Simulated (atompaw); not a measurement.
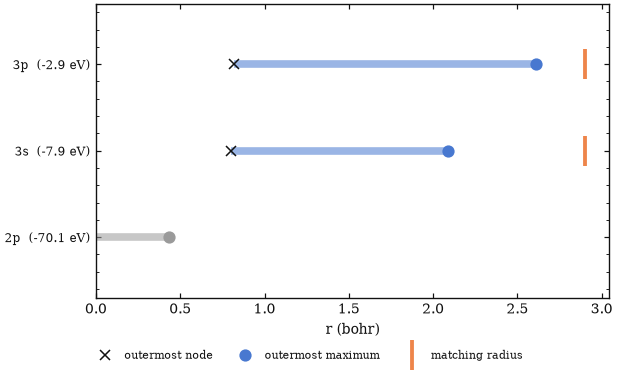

*Outer shells of the all-electron reference atom: each bar runs from the outermost node (or the nucleus) to the outermost maximum of u(r); the tick is the radius chosen for the pseudo-wave. Shells without a tick have no pseudo-wave of their own. Levels, nodes and maxima are from ld1.x, non-relativistic.*

- Radii against the shells: 3s: 2.90 bohr, outside the maximum; 3p: 2.90 bohr, outside the maximum.

**Pseudopotential generation, with input and output: Al**

Aluminium (Al, Z = 13), core [Ne], reference valence 3s1.75 3p1.25, valence charge 3. Computed at this level: PAW (atompaw) potential, PBE, non-relativistic, made with atompaw 4.2.0.5.

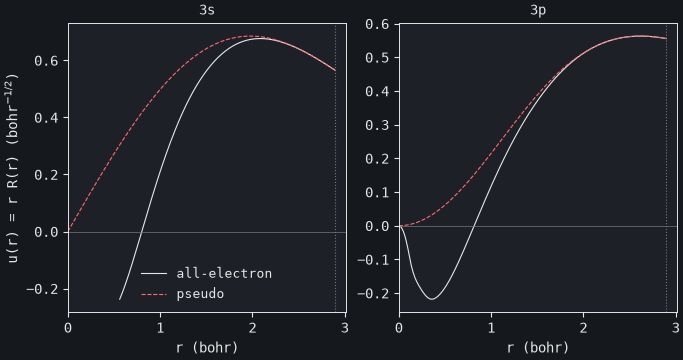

*Pseudo-waves (dashed) against the all-electron radial functions (solid). Dotted lines mark the matching radii. The innermost oscillations of some all-electron curves aren't drawn.*

Pseudo-waves: 3s has no node; 3p has no node.

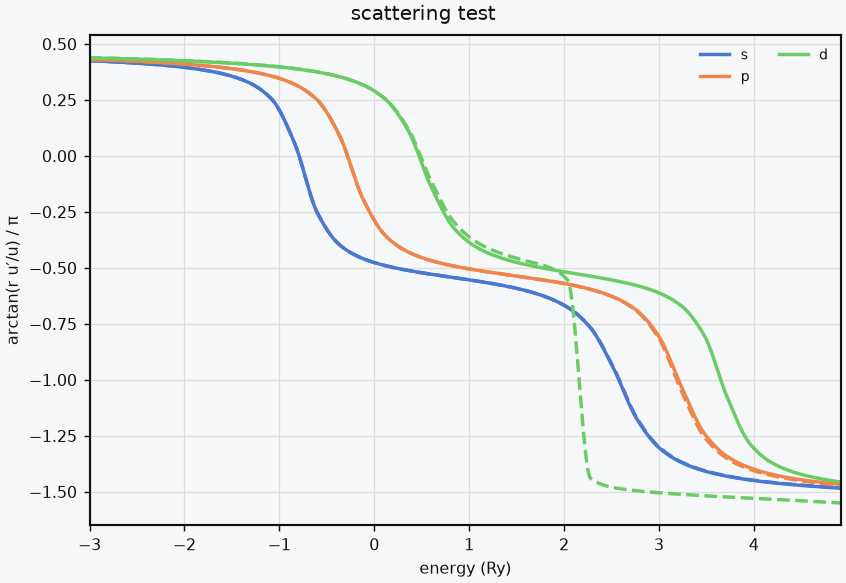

*Unwrapped phase arctan(r u′/u) in units of π against energy, all-electron (solid) and pseudo (dashed); the pseudo phase is matched to the all-electron one at the reference energy. Here u = r R(r). A near-vertical step is a level narrower than the spacing of the points behind the curves.*

- Range over which the phases agree within 0.05 rad: s: over the whole range drawn; p: up to about 3.1 Ry; d: up to about 0.4 Ry.
- First channel to depart above its reference energy: the d channel: its phase error passes 0.05 rad 0.5 Ry above its reference energy, against 3.3 Ry for p.
- Ghost states: Going away from the reference energies, the phases part by more than π/2 in: d at about 2.2 Ry (above its reference energy, pseudo phase lower). Such a step is either a state that only one of the two atoms has or an ordinary level shifted in energy. The separate test gives: no ghost state below the valence levels in the s, p, d, f channels.

Input and output of the run follow.

Input file:
```
Al 13
GGA-PBE loggrid 1500 logderivrange -3 5 201
3 3 0 0 0 0
3 0 1.75
3 1 1.25
0 0 0
c
c
v
c
v
2
2.90 2.70 2.50 2.85
y
-0.2
n
y
1.25
n
y
-0.05
n
custom polynom vanderbiltortho sinc
3 0.5 troulliermartins
2.90
2.90
2.90
2.90
2.90
```

The lines that ask for output files, and the closing END, are left off the end of the input.

Launched with:
```bash
atompaw < Al.input > Al.log
```

The program's output:
```
 Completed calculations for Al (AE)

 Exchange-correlation type: GGA, Perdew-Burke-Ernzerhof

 Radial integration grid is logarithmic
 r0 =   6.0512684E-04 h =   7.8666489E-03   n =      1500 rmax =   8.0000000E+01

 Non-relativistic calculation

 AEatom converged in  31 iterations
   nz     =  13.00
   delta  =       2.851367963156E-17

 All Electron Orbital energies:
  n  l      occupancy      energy
  1  0      2.0000000E+00 -1.1084785E+02
  2  0      2.0000000E+00 -7.9513550E+00
  3  0      1.7500000E+00 -5.8408838E-01
  2  1      6.0000000E+00 -5.1557443E+00
  3  1      1.2500000E+00 -2.1210785E-01

 Total energy
   Total                    :     -484.35739338876124

 ---
 Completed calculations for Al (SC)

 Exchange-correlation type: GGA, Perdew-Burke-Ernzerhof

 Radial integration grid is logarithmic
 r0 =   6.0512684E-04 h =   7.8666489E-03   n =      1500 rmax =   8.0000000E+01

 Non-relativistic calculation

 SCatom converged in   1 iterations
   nz     =  13.00
   delta  =       2.562684459950E-18

 Valence Electron Orbital energies:
  n  l      occupancy      energy
   3  0      1.7500000E+00 -5.8408838E-01
   3  1      1.2500000E+00 -2.1210785E-01

 Total energy
   Total                    :     -484.35739338869411
   Valence                  :      -39.04971137122852

 PAW parameters:
       lmax =            2
         rc =    2.9152846669544958
        irc =         1079
   rc_shape =    2.7159787949378997
    rc_vloc =    2.5104642050711359
    rc_core =    2.8697671141280092
   Vloc: Norm-conserving Troullier-Martins with l= 3;e=   5.0000E-01
   Projector type: polynomial pseudization + Vanderbilt ortho.
   Sinc^2 compensation charge shape zeroed at   2.7160E+00

 Number of basis functions     5
 No.   n  nodes  l      Energy         Cp coeff         Occ
  1    3    2    0   -0.5840884E+00  0.1313200E+04  0.1750000E+01
  2  999    3    0   -0.2000000E+00  0.8026263E+02  0.0000000E+00
  3    3    1    1   -0.2121079E+00  0.1325220E+03  0.1250000E+01
  4  999    2    1    0.1250000E+01  0.1569610E+01  0.0000000E+00
  5  999    0    2   -0.5000000E-01 -0.4832047E+02  0.0000000E+00

 Eigenvalues of overlap operator (in the basis of projectors):
    1        1.35822404E-02
    2        8.68035504E-02
    3        6.68255046E+01
    4        1.17655464E+02
    5        5.50080755E+02

 Orbital leakage outside PAW augmentation regions
   orb  is_core?  %out_of_sphere
   1 0    T           0.00
   2 0    T           0.00
   3 0    F          30.30
   2 1    T           0.00
   3 1    F          56.62

 Summary of PAW energies
   Total valence energy     :    -39.04971138844502
   Smooth energy            :      0.98354273903300
   One center               :    -40.03325412747802
   Smooth kinetic           :      1.36765768794044
   Vloc energy              :     -0.49205988391410
   Smooth exch-corr         :     -1.38834216926425
   One-center xc            :    -35.36427022486978
```

Summary:

- outcome: generated
- cutoffs needed: 6 Ry or less and 6 Ry or less (the cutoffs, on a coarse ladder, from which the occupation-weighted sum of valence levels, in a spherical-Bessel basis at the reference potential, stays within 10 and 1 mRy of its value at 400 Ry); ghost states and empty shells don't enter this sum
- ghost test: no ghost state below the valence levels in the s, p, d, f channels (spherical-Bessel basis up to 400 Ry, 20 bohr box)
- lowest eigenvalue of the overlap operator S in a Bessel basis (separate test): 0.046 (s channel)
- overlap eigenvalues printed by atompaw (projector basis): 0.0136, 0.0868, 66.8, 118, 550
- share of each valence orbital outside the PAW sphere: 3s 30 %, 3p 57 %
- range over which the phases arctan(r u′/u) at the test radius agree within 0.05 rad (a looser test near the poles than one of phase shifts): s: over the whole range computed; p: up to about 3.1 Ry; d: up to about 0.4 Ry
- valence energy, all-electron and PAW: −39.0497 and −39.0497 Ry
- hardware: 1 CPU thread, shared host

Notes:

The overlap operator is close to singular, which makes the set fragile in plane-wave runs.

Time and hardware: the atompaw run behind this took 0.33 s of wall time on one thread (processor not recorded).
